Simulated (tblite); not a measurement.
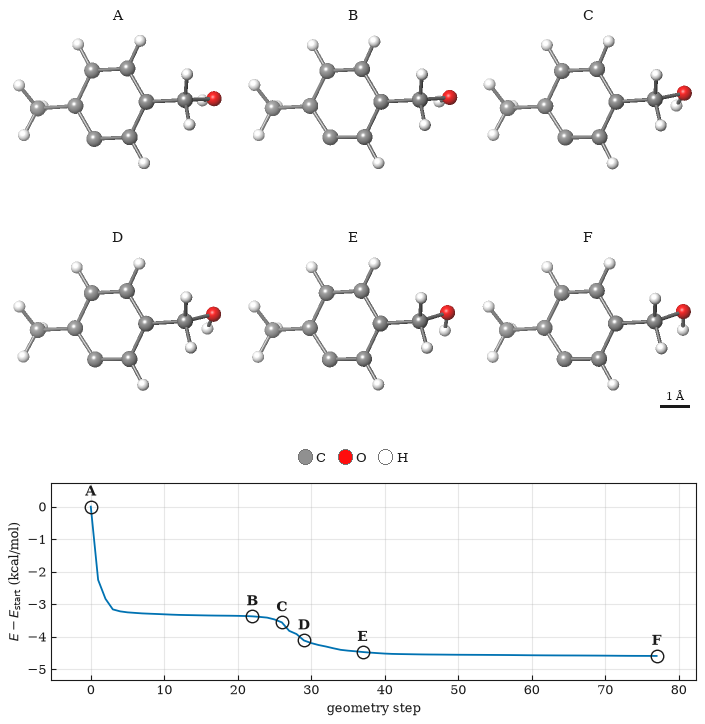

Frames of a relaxation of C8H9O (multiplicity 2), marked on the history of the run. Style: ball-and-stick. Shown at a tilt.

Theory: GFN2-xTB geometry optimisation, gas phase (tblite 0.8.0). 

Q: Describe the path.

A: The atom that moves furthest after the best rigid fit is an H atom (0.49 Å). By element the largest moves are H 0.49 Å, O 0.32 Å, C 0.07 Å. Among the contacts that change: C–C 1.407 → 1.360 Å, C–C 1.406 → 1.388 Å, C–C 1.513 → 1.498 Å, H–O 0.979 → 0.964 Å. Among the angles between lasting bonds that change: C–C–C 120.3° → 125.9°, C–C–C 120.1° → 115.5°, C–C–C 119.4° → 123.3°. Among other motions, torsion angles change about C–O by about 55°. Over 77 geometry steps the energy falls by 4.59 kcal/mol. From step 0 to 22: an H atom moves most (0.07 Å), energy −3.37 kcal/mol. From step 22 to 26: an H atom moves most (0.17 Å), energy −0.19 kcal/mol. From step 26 to 29: O and H atoms move most (0.05 Å), energy −0.56 kcal/mol. From step 29 to 37: an H atom moves most (0.11 Å), energy −0.36 kcal/mol. From step 37 to 77: an H atom moves most (0.13 Å), energy −0.12 kcal/mol.

Run time: the GFN2-xTB geometry optimisation behind this (18 atoms in its input) took 0.54 s of wall time on one thread of AMD EPYC 7B13, with a peak memory of 0.18 GiB. The host was shared with other jobs.
